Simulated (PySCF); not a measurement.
# NMR shielding calculation of C3H11PSSi

The run: NMR shielding calculation of C3H11PSSi. Method and program: GIAO PBE0/pcSseg-1 NMR shielding, non-relativistic, IEF-PCM acetonitrile (PySCF 2.14.0).

The geometry comes from this level: PBE0-D3(BJ)/def2-SVP. It belongs to a series of runs on one base structure; here: solvent acetonitrile. Figures and captions count atoms from 1; the log counts them from 0 in places.

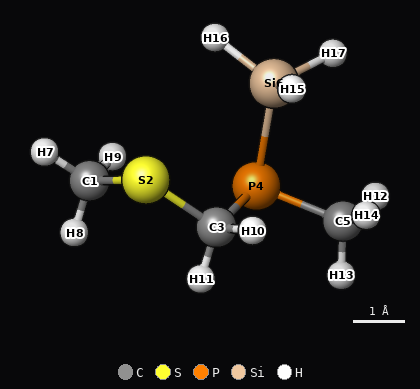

*The structure (ball-and-stick view, seen on its broad side; atoms are numbered from 1 in the order of the input).*

Bond lengths as drawn: C–H 1.10 Å, C–P 1.86 to 1.87 Å, C–S 1.81 Å, H–Si 1.49 to 1.50 Å and P–Si 2.27 Å.

The input
```
{"job": {"kind": "nmr", "xc": "PBE0", "basis": "pcSseg-1", "solvent": "acetonitrile", "pop": true}, "charge": 0, "multiplicity": 1}
C      2.805351     0.142545     0.097889
S      1.647202     0.807032    -1.116850
C      0.363235    -0.465333    -1.093023
P     -0.448699    -0.651032     0.586186
C     -2.098417    -1.337115     0.070203
Si    -1.017383     1.525075     0.868152
H      3.630132     0.864777     0.171115
H      3.210650    -0.827126    -0.229217
H      2.338969     0.029843     1.087462
H     -0.368807    -0.143834    -1.852325
H      0.776283    -1.436116    -1.416357
H     -2.757444    -1.386251     0.949605
H     -1.955131    -2.365880    -0.295175
H     -2.596768    -0.749586    -0.717216
H     -1.408598     2.173989    -0.423679
H      0.067379     2.301162     1.534093
H     -2.209812     1.522872     1.777007
```

The first line tells a small driver script what to run in PySCF; the rest is the geometry in Å.

Hardware: 1 CPU thread, shared host.

Run as:
```bash
OMP_NUM_THREADS=1 python <driver script> task.json out
```

Log
```
coarse grid: 14952 points
cycle   1  E = -1149.3161518249  dE =  1.465e-01  |g| = 2.908e-01  |ddm| = 3.649e+00
cycle   2  E = -1149.3178610336  dE = -1.709e-03  |g| = 2.827e-01  |ddm| = 5.349e-01
cycle   3  E = -1149.3383045868  dE = -2.044e-02  |g| = 3.962e-02  |ddm| = 2.480e-01
cycle   4  E = -1149.3387081150  dE = -4.035e-04  |g| = 1.143e-02  |ddm| = 5.535e-02
cycle   5  E = -1149.3387387724  dE = -3.066e-05  |g| = 2.818e-03  |ddm| = 1.850e-02
cycle   6  E = -1149.3387404784  dE = -1.706e-06  |g| = 6.616e-04  |ddm| = 4.113e-03
final grid: 128320 points
cycle   7  E = -1149.3769666123  dE = -2.127e-05  |g| = 8.650e-03  |ddm| = 2.693e-02
cycle   8  E = -1149.3769567408  dE =  9.872e-06  |g| = 1.072e-02  |ddm| = 1.532e-02
cycle   9  E = -1149.3769850707  dE = -2.833e-05  |g| = 4.280e-04  |ddm| = 8.488e-03
cycle  10  E = -1149.3769851117  dE = -4.105e-08  |g| = 1.895e-04  |ddm| = 6.695e-04
cycle  11  E = -1149.3769851208  dE = -9.075e-09  |g| = 4.948e-05  |ddm| = 2.021e-04
cycle  12  E = -1149.3769851214  dE = -6.105e-10  |g| = 1.324e-05  |ddm| = 6.513e-05
```

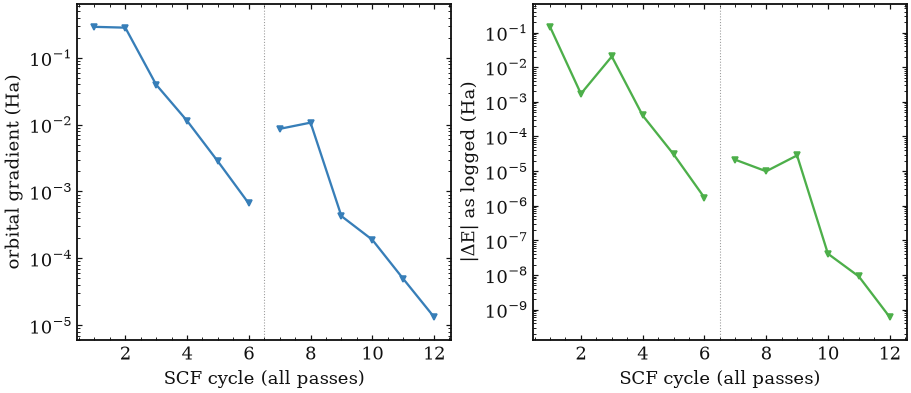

*Convergence of the self-consistent field: orbital gradient and size of the energy change against the SCF cycle. The dotted line marks the change from a coarse to the final integration grid.*

The first 6 cycles use a coarse grid, the final grid takes over at cycle 7, and the field converges after 12 cycles in all.

```
converged SCF energy = -1149.3769851214

GIAO shielding tensors (ppm)
atom      isotropic    diamagn.    paramagn.     s11        s22        s33       span
  0 C      166.785     250.587     -83.802    151.828    164.215    184.313     32.485
  1 S      554.757    1057.748    -502.992    445.967    478.408    739.895    293.928
  2 C      150.638     255.479    -104.841    132.335    151.567    168.012     35.677
  3 P      438.207     968.524    -530.317    332.099    450.998    531.525    199.426
  4 C      175.414     252.531     -77.117    162.310    177.103    186.829     24.519
  5 Si     416.527     879.977    -463.450    369.122    417.237    463.221     94.100
  6 H       29.430      28.078       1.352     24.408     25.870     38.011     13.604
  7 H       29.209      28.935       0.275     24.357     26.276     36.995     12.637
  8 H       28.739      30.677      -1.938     22.310     29.712     34.196     11.886
  9 H       29.054      32.490      -3.436     23.644     28.453     35.065     11.421
 10 H       28.232      31.826      -3.594     22.301     27.638     34.756     12.455
 11 H       30.149      29.440       0.709     25.070     26.873     38.505     13.435
 12 H       29.970      29.714       0.255     24.696     27.167     38.047     13.350
 13 H       29.946      30.579      -0.633     25.015     28.580     36.244     11.229
 14 H       27.468      29.426      -1.958     24.404     25.748     32.251      7.847
 15 H       27.186      29.117      -1.931     23.294     25.948     32.317      9.023
 16 H       27.548      29.282      -1.735     24.162     25.386     33.095      8.933
```

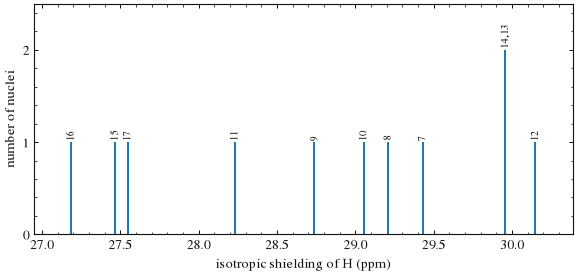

*Isotropic shieldings of the hydrogen nuclei in this fixed geometry, labelled by atom number; shielding grows to the right, so chemical shift grows to the left.*

The least shielded is H16 (27.2 ppm), the most shielded H12 (30.1 ppm).

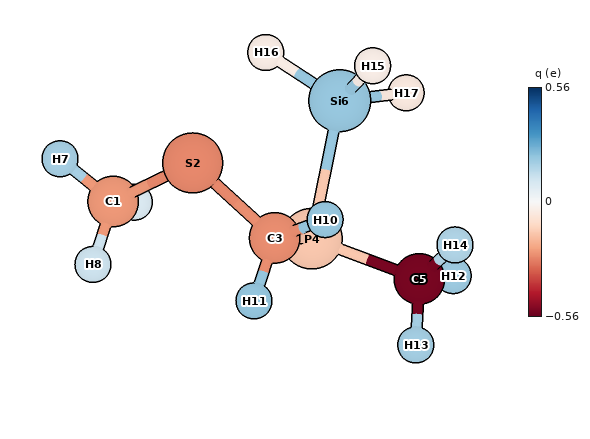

*ESP-fitted charges, as the colour of each atom (ball-and-stick view, seen at a tilt; atoms are numbered from 1 in the order of the input).*

By element: C −0.53 to −0.24, S −0.27, P −0.15, Si +0.21 and H −0.06 to +0.21 e.

Summary

| quantity | value |
| --- | --- |
| outcome | converged |
| total energy | −1149.376985 hartree |
| HOMO | −6.39 eV |
| LUMO | 0.34 eV |
| dipole moment | 1.91 D |
| isotropic shielding, C | 150.6 to 175.4 ppm |
| isotropic shielding, S | 554.8 ppm |
| isotropic shielding, P | 438.2 ppm |
| isotropic shielding, Si | 416.5 ppm |
| isotropic shielding, H | 27.2 to 30.1 ppm |
| wall time | 23 s |
| peak memory | 0.97 GiB |

Hardware used: one thread of Arm Neoverse V2. The machine was shared with other jobs.
